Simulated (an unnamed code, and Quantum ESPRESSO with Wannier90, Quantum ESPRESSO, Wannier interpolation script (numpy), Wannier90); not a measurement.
# 2H TaSSe monolayer: Hall conductivities by two programs

The same cell of 2H TaSSe monolayer goes through two programs. Which numbers are robust?

Method: PBE, plane waves, spinors with spin–orbit coupling; Wannier interpolation on the unnamed code's states, and Quantum ESPRESSO with Wannier90.

## (1) The starting structure

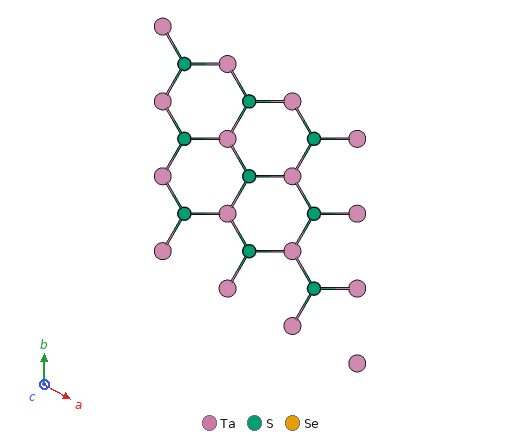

The cell as given, from above (tantalum pink, sulfur teal, selenium orange). 3×3×1 cells are drawn. Bonds to atoms that aren't drawn are left out. Some periodic images of atoms are drawn too.

The cell holds 3 atoms: 1 Ta, 1 S and 1 Se. Its edges and angles: a = 3.599 Å, b = 3.599 Å, c = 16.660 Å, α = 90.0°, β = 90.0°, γ = 120.0°. own sheet built from covalent radii, 13 A of vacuum; start for a relaxation. Vacuum lies along c.

 

## (2) Coarse relaxation

The built sheet is only a guess, so atoms and in-plane cell are relaxed first, cheaply: no spin–orbit coupling and a coarse mesh. The height of the cell is held.

input.yaml

```yaml
crystal:
  lattice:
    - [3.59905, 0.0, 0.0]
    - [-1.799525, 3.116869, 0.0]
    - [0.0, 0.0, 16.66]
  atoms:
    - { symbol: Ta, position: [0.0, 0.0, 0.50445554] }
    - { symbol: S, position: [0.33333333, 0.66666667, 0.60746809] }
    - { symbol: Se, position: [0.33333333, 0.66666667, 0.38807637] }
kpoints:
  mp_grid: { grid: [6, 6, 1] }
scf:
  occupations: { method: fermi_dirac, width: 0.05 }
  max_iter: 100
hamiltonian:
  xc: pbe
relax:
  adjacent_minimum: "off"
  f_tol: 0.05
  max_steps: 40
  cell: { fix: [c, alpha, beta] }
```

Command:

```console
$ dft run input.yaml --threads 4 --pin off --max-ram 10240MiB --backend cpu --events-out ev --progress --plain --runs-dir out
```

Numbers of over 12 decimals in the logs are rounded to 6 here.

Log:

```text
Engine: dft, aarch64-unknown-linux-gnu
Pseudopotentials: kind: paw
Pseudopotential: Ta, paw, valence charge 13, recommended cutoff 420 eV (normal), Ta.paw
Pseudopotential: S, paw, valence charge 6, recommended cutoff 420 eV (normal), S.paw
Pseudopotential: Se, paw, valence charge 16, recommended cutoff 420 eV (normal), Se.paw
Functional definition: PBE
  parameter kappa = 0.804
[...]
F+E_penalty+E_count = -16306.21579269 eV   max|allowed force component| = 3.630e-3 eV/Å   (the final SCF, on the basis selected at the relaxed cell)
  cell:  # Å, volume = 167.3918 Å³
    - [3.406154, 0.0, 0]
    - [-1.703077, 2.949816, 0]
    - [0, 0, 16.66]
  atoms:
    - { symbol: Ta, position: [-3.700743401630845e-17, -2.4671622953265837e-17, 0.504380] }
    - { symbol: S, position: [0.333333, 0.666667, 0.594921] }
    - { symbol: Se, position: [0.333333, 0.666667, 0.400699] }
[key lines of the parts left out:]
SCF converged after 7 iterations
Free energy (F): -16306.215793 eV
Fermi energy:    0.381568 eV
P = ⅓ Tr σ = -0.0235 GPa (-0.235 kbar)
```

It took 4.4 s on 4 threads of Arm Neoverse V2, shared host; peak memory 0.45 GiB.

Step by step:

```tsv
step	energy less that of the first step (eV)	largest force component (eV/Å)	pressure (GPa)	volume (Å³)
1	0.0000	3.0212	-7.03	186.89
2	-0.9378	0.8353	-3.33	181.95
3	-1.1114	0.7231	1.53	164.44
4	-1.1385	0.1398	-0.25	167.55
5	-1.1395	0.0034	-0.02	167.39
6*	-1.1388	0.0036	-0.02	167.39
```

Relaxation steps marked * repeat the geometry before them on a plane-wave basis chosen anew for their cell, so energy and pressure can jump there.

The run keeps the 6 symmetry operations that it works with, so distortions that break them were not tested.

```tsv
cell as run	before	after	change
a (Å)	3.599	3.406	-5.4 %
b (Å)	3.599	3.406	-5.4 %
```

The atoms that moved most (Å, along periodic axes as changes of fractional coordinates times the final cell, across vacuum about the mean position):

```tsv
atom	dx	dy	dz	length
Se3	0.000	0.000	0.210	0.210
S2	0.000	0.000	-0.209	0.209
```

Final coordinates:

```
Ta S Se
1.0
     3.40615    0.00000    0.00000
    -1.70308    2.94982    0.00000
     0.00000    0.00000   16.66000
Ta S Se
1 1 1
Direct
  0.00000 0.00000 0.50438
  0.33333 0.66667 0.59492
  0.33333 0.66667 0.40070
```

## (3) Relaxation

A finer mesh and a tighter force limit carry the relaxation on; a new start also renews the basis for the changed cell.

input.yaml

```yaml
crystal:
  lattice:
    - [3.4061536953, 0.0, 0.0]
    - [-1.7030768476, 2.9498156293, 0.0]
    - [0.0, 0.0, 16.66]
  atoms:
    - { symbol: Ta, position: [0.0, 0.0, 0.5043796817] }
    - { symbol: S, position: [0.3333333333, 0.6666666667, 0.5949209328] }
    - { symbol: Se, position: [0.3333333333, 0.6666666667, 0.4006993855] }
kpoints:
  mp_grid: { grid: [8, 8, 1] }
scf:
  occupations: { method: fermi_dirac, width: 0.05 }
  max_iter: 100
hamiltonian:
  xc: pbe
relax:
  adjacent_minimum: "off"
  f_tol: 0.01
  max_steps: 60
  cell: { fix: [c, alpha, beta] }
```

Log:

```text
[...]
Crystal: 3 atoms, lattice volume = 167.392 Å³
Basis set: ecut = 420 eV, 3271 PW (Γ), exchange–correlation on 48×48×240 points (8 copies of the dense FFT grid, shifted against one another)
Bands: 22, of which v1, the nominal top of the filled ones, is band 18 counted from 1 (17 counted from 0)
Symmetry: 6 space group operations
[...]
k-points: 10 of 64 (time reversal used)
[...]
P = ⅓ Tr σ = 0.0002 GPa (0.002 kbar)
--- Relaxed structure (3 steps of the walk, 2 accepted, 1 SCFs on fresh bases) ---
[...]
cell:  # Å, volume = 167.4755 Å³
    - [3.407005, -2.887467087350102e-11, 0]
    - [-1.703503, 2.950553, 0]
    - [0, 0, 16.66]
  atoms:
    - { symbol: Ta, position: [0, -3.700981549826899e-17, 0.504367] }
    - { symbol: S, position: [0.333333, 0.666667, 0.594861] }
    - { symbol: Se, position: [0.333333, 0.666667, 0.400772] }
[key lines of the parts left out:]
SCF converged after 5 iterations
Free energy (F): -16306.209983 eV
Fermi energy:    0.355684 eV
```

Wall time 3.1 s (4 threads); peak memory 0.43 GiB; 11 s of CPU time.

Little changed from the start: no atom moved by 0.005 Å and no cell edge by 0.1 %.

## (4) The state with spin–orbit coupling, the unnamed code

Without spin–orbit coupling the spin Hall conductivity of a non-magnetic crystal vanishes, so the run uses two-component states. It also sets the energy scale for the windows of the Wannier step. A path through the zone is solved too, as a test for the model.

input.yaml

```yaml
crystal:
  lattice:
    - [3.4070054405, 0.0, 0.0]
    - [-1.7035027202, 2.9505532623, 0.0]
    - [0.0, 0.0, 16.66]
  atoms:
    - { symbol: Ta, position: [0.0, 0.0, 0.5043665257] }
    - { symbol: S, position: [0.3333333333, 0.6666666667, 0.5948614816] }
    - { symbol: Se, position: [0.3333333333, 0.6666666667, 0.4007719926] }
kpoints:
  mp_grid: { grid: [7, 7, 1] }
  band_path:
    path:
      - [0.0, 0.0, 0.0]
      - [0.5, 0.0, 0.0]
      - [0.3333333333, 0.3333333333, 0.0]
      - [0.0, 0.0, 0.0]
    npoints: 15
scf:
  occupations: { method: fermi_dirac, width: 0.05 }
  n_extra_bands: 13
  max_iter: 120
hamiltonian:
  xc: pbe
magnetization:
  noncollinear: true
  spin_orbit: true
output:
  write_bands: true
  eigenvalues: true
checkpoint:
  write: ck
```

Log:

```text
[...]
non-collinear run that drives no moment, with spin-orbit: no starting moment large enough to seed its density (crystal.atoms[].spin), no starting occupations that ask for one, no magnetisation constraint and no magnetic field, so the semilocal B_xc is pinned to zero
Crystal: 3 atoms, lattice volume = 167.475 Å³
Basis set: ecut = 420 eV, 3295 PW (Γ)
[...]
k-point 0: bands = [... 31 lower, -0.6525, -0.4616, -0.4616, 1.2960, 1.2960, 3.4180, 3.4180, 3.5150, ... 9 higher]
  k-point 1: bands = [... 31 lower, -0.8753, -0.6774, -0.6474, 0.9807, 0.9934, 3.0245, 3.1643, 3.3578, ... 9 higher]
  k-point 2: bands = [... 31 lower, -1.1176, -0.8589, -0.8229, 0.1660, 0.1832, 3.0407, 3.2293, 3.3628, ... 9 higher]
  k-point 7: bands = [... 31 lower, -2.3674, -1.3015, -1.2722, 0.5850, 0.8877, 2.8181, 2.8946, 4.0885, ... 9 higher]
[key lines of the parts left out:]
SCF converged after 9 iterations
Magnetization: |M| = 0.0000 μB,  M = (+0.0000, +0.0000, +0.0000) μB
Free energy (F): -16328.956362 eV
Fermi energy:    0.378273 eV
```

Elapsed: 16 s, on 4 threads; peak memory 0.95 GiB.

Numbers from this step:

| Item | Value |
| --- | --- |
| Fermi energy | 0.3783 eV |

The run, held to time reversal, converged; its Fermi energy lies at 0.38 eV on this program's zero.

## (5) Topological invariants

The run restarts from the converged density, follows the filled states over planes of the zone, and reads parities where the symmetry of the state allows it.

input.yaml, the sections that differ from step 4:

```yaml
kpoints:
  mp_grid: { grid: [7, 7, 1] }
checkpoint:
  read: ck
output:
  topological_invariants: true
# crystal, scf, hamiltonian, magnetization: as in step 4
```

Log:

```text
[...]
Crystal: 3 atoms, lattice volume = 167.475 Å³
Basis set: ecut = 420 eV, 3295 PW (Γ)
Bands: 48, of which v1, the nominal top of the filled ones, is band 35 counted from 1 (34 counted from 0)
Symmetry: 6 space group operations + 6 with time reversal
[...]
k-points: 8 of 49 (time reversal used)
[...]
smallest direct gap kept (no minimum is searched for): 0 eV, known to 1.9e-4 eV, at k = (0.0000, 0.0000, 0.0000) in reciprocal vectors
  plane       ν
  k3 = 0      –   in a cell that reaches it, or an image of one, bands 35 and 36 touch: smallest gap kept 0 eV, known to 1.9e-4 eV, at k = (0.0000, 0.0000, 0.0000) in reciprocal vectors
[key lines of the parts left out:]
Converged-ψ floor refinement (derivative, response, wavefunction or occupation consumer): ⟨swp⟩=7.4  Hψ=2925  notcnv=0
SCF converged after 3 iterations
Magnetization: |M| = 0.0000 μB,  M = (+0.0000, +0.0000, +0.0000) μB
Free energy (F): -16328.956362 eV
Fermi energy:    0.378308 eV
```

Wall time 40 s (4 threads); peak memory 2.7 GiB; 2.5 min of CPU time.

Planes of the zone:

```tsv
normal	place	result
b3	centre	bands touch or are unresolved
```

With an odd number of electrons, Kramers partners tie the last filled band to the next, so the system conducts and no index is defined.

## (6) Wannier functions

Hall sums need up to millions of k-points, far too many to solve directly. Wannier functions carry the Hamiltonian from a coarse mesh to any point. States in the frozen window are kept exactly on the mesh, and the wide outer window gives the s and p orbitals states to project on.

Trial orbitals: Ta 6s, Ta 5d, S 3s, S 3p, Se 4s and Se 4p (28 spinor functions). The windows are counted from the Fermi energy of the run before: outer to 11.9 eV above it, frozen to 3.0 eV.

Changes to input.yaml since step 5:

```diff
@@ -23,2 +23,12 @@
 output:
-  topological_invariants: true
+  wannier:
+    kmesh: [5, 5, 1]
+    projections:
+      - { species: Ta, l: s, shell: 6 }
+      - { species: Ta, l: d, shell: 5 }
+      - { species: S, l: s, shell: 3 }
+      - { species: S, l: p, shell: 3 }
+      - { species: Se, l: s, shell: 4 }
+      - { species: Se, l: p, shell: 4 }
+    seedname: w
+    disentanglement: { window: [-13.83, 12.26], frozen_window: [-13.83, 3.38] }
```

Log:

```text
[...]
Crystal: 3 atoms, lattice volume = 167.475 Å³
Basis set: ecut = 420 eV, 3295 PW (Γ)
Bands: 48, of which v1, the nominal top of the filled ones, is band 35 counted from 1 (34 counted from 0)
Symmetry: 6 space group operations + 6 with time reversal
[...]
k-points: 8 of 49 (time reversal used)
Projection manifold: j_resolved (fully-relativistic pseudo-atomic orbitals)
[...]
k-point 0: bands = [... 31 lower, -0.6525, -0.4615, -0.4615, 1.2960, 1.2960, 3.4181, 3.4181, 3.5150, ... 9 higher]
  k-point 1: bands = [... 31 lower, -0.8753, -0.6773, -0.6474, 0.9808, 0.9935, 3.0246, 3.1644, 3.3578, ... 9 higher]
  k-point 2: bands = [... 31 lower, -1.1175, -0.8589, -0.8229, 0.1661, 0.1832, 3.0407, 3.2294, 3.3629, ... 9 higher]
  k-point 7: bands = [... 31 lower, -2.3674, -1.3015, -1.2722, 0.5850, 0.8877, 2.8182, 2.8946, 4.0886, ... 9 higher]
[key lines of the parts left out:]
SCF converged after 3 iterations
Magnetization: |M| = 0.0000 μB,  M = (+0.0000, +0.0000, +0.0000) μB
Free energy (F): -16328.956362 eV
Fermi energy:    0.378308 eV
```

Wall time 14 s (4 threads); peak memory 0.93 GiB.

The run warns that some states missed the solver's threshold; the test on the path below shows whether that reached the model.

The run wrote the overlaps, projections and energies for the next step.

## (7) Interpolation on dense meshes

Now the model is summed over the zone. Several meshes show the convergence; the finer ones use the symmetry of the state to skip equivalent points.

A script picks the subspace from the projections, lowers the spread by a short descent, and takes spin and orbital operators from the orthonormalised projections. Pairs of states closer than 0.02 eV are damped in the spin and orbital sums (the key broadening serves the optics alone). Meshes are rounded to multiples of the Wannier mesh, and the results are averaged over the point group, which imposes its zeros and equalities. The tops of the windows are set anew from the energies on the Wannier mesh. The cell holds 16.7 Å along the normal, vacuum included. Logs give S/cm of that cell; tables and results give the sheet's conductance, and components with a current or field along the normal have no meaning.

berry.in

```
seed = w
model = projections
fermi_energy = 0.37827
temperature = 100
threads = 4
electrons = 17
meshes = 55 55 1  120 120 1  175 175 1
reduce_mesh = true
outer_window = -13.83 11.93
frozen_window = -13.83 3.38
subspace_iterations = 15
spread_steps = 150
start = atomic
broadening = 0.05
plane = -0.5 -0.5 -0.0  1 0 0  0 1 0
plane_points = 61
node_window = 0.2
node_mesh = 14
bands_file = bands.tsv
path = 0 0 0  0.5 0 0  0.33333333 0.33333333 0  0 0 0
check_window = 1.5
```

Command:

```console
$ python berry.py berry.in
```

Log:

```text
Wannier interpolation of Berry-phase quantities

 bands 66, functions 28, k-points 25 (5 5 1), neighbours 8
 states in the outer window: 44 to 46; frozen: 18 to 21
 subspace: Omega_I = 39.3751 A^2 after 15 iterations; least singular value of the projections 3.39e-01; spread descent 150 steps; share on the trial orbitals 0.9831
 total spread 46.6197 A^2
   n      centre (A)                     spread (A^2)
   1   -0.0014    0.1258    8.1929     3.2038
   2   -0.0013    0.1254    8.1926     3.2114
   3    0.0008   -0.0167    8.4440     1.8832
   4   -0.0038   -0.0160    8.4417     1.8786
   5    0.0017    0.0894    8.2572     1.7150
   6    0.0016    0.0896    8.2570     1.7156
[...]
sums are averaged over 12 operations of the point group (6 with time reversal)
 Fermi level of the model for 17 electrons at 100 K: 0.3801 eV (+2 meV from the typed one)

 bands on the path within 1.5 eV of the Fermi level: miss against the run's own, r.m.s. 13.6 meV, largest 56 meV (364 levels)
 model ready after 4 s

 anomalous Hall conductivity at the Fermi level (S/cm)
   mesh            T = 0: yz          zx          xy    |  T: yz          zx          xy       seconds   points summed
   55   55    1          0.0         0.0         0.0  |         0.0         0.0         0.0       1.1      3025
  120  120    1          0.0         0.0         0.0  |         0.0         0.0         0.0       0.6      1525
  175  175    1          0.0         0.0         0.0  |         0.0         0.0         0.0       1.0      3000
 mesh 55 55 1: spin Hall z:xy x:yz y:zx     -36.4       1.6       1.5; orbital     194.3      41.4     120.0; Nernst   0.000   0.000   0.000
 mesh 120 120 1: spin Hall z:xy x:yz y:zx     -42.8       1.4       1.2; orbital     194.9      41.3     118.0; Nernst   0.000   0.000   0.000
 mesh 175 175 1: spin Hall z:xy x:yz y:zx     -42.6       1.4       1.2; orbital     195.0      41.2     118.0; Nernst   0.000   0.000   0.000
 largest part removed by the averaging on the shifted mesh 55 55 1 (noise of model and mesh): ahc 0, shc 24, ohc 4

 at the Fermi level, T = 100 K: states below 17.000, density of states 2.633 /eV a cell
[...]
plasma energies xx yy zz (eV):    2.058    2.058    0.000
[...]
spin Hall conductivity ((hbar/e) S/cm); rows current, columns field
   x        42.1        0.0        0.0
             0.0      -42.1        1.4
             0.0       -1.2        0.0
   y         0.0      -42.1       -1.4
           -42.1        0.0        0.0
             1.2        0.0        0.0
   z         0.0      -42.6        0.0
            42.6        0.0        0.0
             0.0        0.0        0.0
 orbital (atom-centred) Hall conductivity ((hbar/e) S/cm); rows current, columns field
   x        42.6        0.0        0.0
             0.0      -42.6       41.2
             0.0     -118.0        0.0
   y         0.0      -42.6      -41.2
           -42.6        0.0        0.0
           118.0        0.0        0.0
   z         0.0      195.0        0.0
          -195.0        0.0        0.0
             0.0        0.0        0.0
 Berry curvature dipole D_ab:   0.0000   0.0011   0.0000  -0.0011   0.0000   0.0000   0.0000   0.0000   0.0000

[...]
curvature map on 61 x 61 points: largest |Omega| x y z (A^2)        1.5        1.6        5.9

 touching points of neighbouring bands within 0.2 eV: 0 found (0 s; the search isn't exhaustive)
    k (fractional)              lower band  E-EF (eV)  Chern number

 done after 8 s
```

Wall time 8.2 s (4 threads); peak memory 0.15 GiB.

The model follows the run's bands within 1.5 eV of the Fermi energy to 14 meV r.m.s. and 56 meV at worst, inside the 50 and 400 meV that were set as limits.

On the meshes from coarse to fine the spin Hall component z:xy at 100 K reads -0.157, -0.184 and -0.183 (hbar/e) e²/h. The last step changes it by under 1 %.

T = 100 K, mesh [175, 175, 1]. Table of spin Hall conductivity, z:xy by shift of the Fermi energy, zero at the neutral filling:

```tsv
shift of the Fermi energy (eV)	spin Hall conductivity, z:xy ((hbar/e) e²/h)
-1.50	-0.732
-1.25	-0.259
-1.00	0.667
-0.75	0.009
-0.50	0.009
-0.25	-0.13
0.00	-0.183
0.25	-0.095
0.50	-0.117
0.75	0.063
1.00	0.001
1.25	0.001
1.50	0.001
```

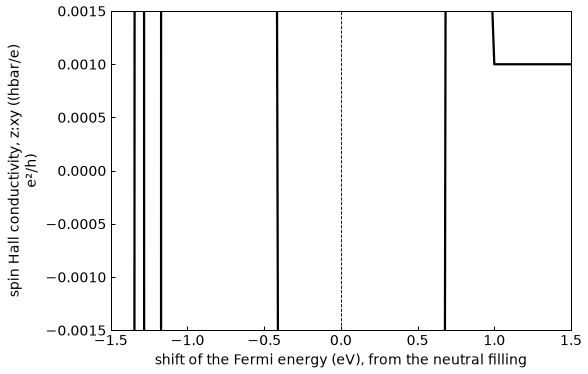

Spin Hall conductivity, z:xy against shift of the Fermi energy.

## (8) The state with spin–orbit coupling, Quantum ESPRESSO

The second program starts from the same cell.

scf.in

```
&control
  calculation = 'scf', prefix = 'w', outdir = './tmp', pseudo_dir = './pseudo'
/
&system
  ibrav = 0, nat = 3, ntyp = 3
  ecutwfc = 73
  occupations = 'smearing', smearing = 'fd', degauss = 0.003675
  nbnd = 49
  noncolin = .true., lspinorb = .true.
/
&electrons
  conv_thr = 1e-09, mixing_beta = 0.4, mixing_mode = 'plain', electron_maxstep = 100
/
CELL_PARAMETERS angstrom
 3.40700544 -0.00000000 0.00000000
 -1.70350272 2.95055326 -0.00000000
 0.00000000 0.00000000 16.66000000
ATOMIC_SPECIES
 Ta 1.0 Ta.upf
 S 1.0 S.upf
 Se 1.0 Se.upf
ATOMIC_POSITIONS crystal
 Ta -0.00000000 -0.00000000 0.50436653
 S 0.33333333 0.66666667 0.59486148
 Se 0.33333333 0.66666667 0.40077199
K_POINTS automatic
 7 7 1 0 0 0
```

Command:

```console
$ OMP_NUM_THREADS=1 mpirun -n 4 pw.x -nk 4 -in scf.in > scf.out
```

Log:

```text
[excerpt: banner, timings and solver notes left out]
Program PWSCF v.7.5 starts
     bravais-lattice index     =            0
     lattice parameter (alat)  =       6.4383  a.u.
     unit-cell volume          =    1130.1807 (a.u.)^3
     number of atoms/cell      =            3
     number of atomic types    =            3
     number of electrons       =        35.00
     number of Kohn-Sham states=           49
[...]
Called by electrons:
     Called by c_bands:
     Called by *egterg:
     Called by h_psi:
     General routines
     Parallel routines
=------------------------------------------------------------------------------=
   JOB DONE.
=------------------------------------------------------------------------------=
=------------------------------------------------------------------------------=
   JOB DONE.
=------------------------------------------------------------------------------=
[key lines of the parts left out:]
!    total energy              =    -395.17336822 Ry
the Fermi energy is     0.4390 ev
convergence has been achieved in  11 iterations
```

Read from the output:

* Fermi energy: 0.439 eV

The run, held to time reversal, converged; its Fermi energy lies at 0.44 eV on this program's zero.

(Continued in part 2 of 2.)

[Logs and program files are shortened in this print: banners, set-up blocks, solver, clock and traceback lines can be left out without a mark of their own.]

[Logs are printed without paths, hosts, clocks, repeated set-up lines and the standing remarks that a program may print on its own settings, such as how far it seeks lower states.]

[Hosts, paths, dates, database ids (printed as entryN), source tags and the programs' standing remarks are cut or masked in the printed files.]

[Where a cell is said to come from a database of computed structures, the database is the Materials Project.]

[Lattice constants of own cells that a recipe calls measured were typed without a cited source.]
